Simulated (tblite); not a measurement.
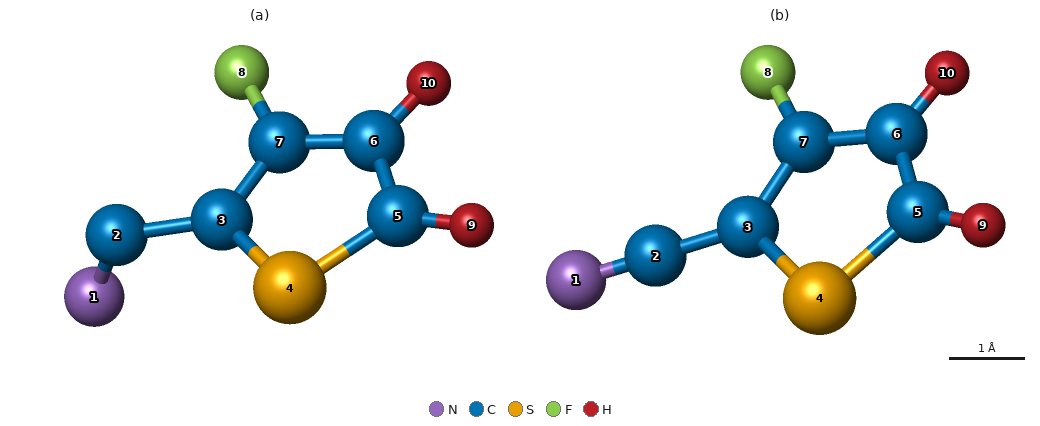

The structure of C₅H₂FNS (charge −1, multiplicity 2) before (left) and after (right) a relaxation, at one scale.

Style: ball-and-stick. Shown at a tilt.

Theory: GFN2-xTB geometry optimisation, gas phase in tblite 0.8.0. 

What changed between the two?

Answer. Over 47 geometry steps the energy falls by 2.272 eV. The atom that moves furthest after the best rigid fit is N1 (0.68 Å). By element the largest moves are N 0.68 Å, C 0.45 Å, S 0.21 Å, H 0.19 Å, F 0.13 Å. Some distances before and after: N1–C2 1.321 → 1.169 Å, C3–S4 1.653 → 1.783 Å, C2–C3 1.472 → 1.362 Å, C3–C7 1.372 → 1.412 Å. Bond angles that change, for instance: N1–C2–C3 119.4° → 179.8°, S4–C5–H9 129.9° → 118.9°, S4–C5–C6 105.7° → 111.8°. Cost: 0.2 s on 1 thread of Arm Neoverse V2, with other jobs on the host.
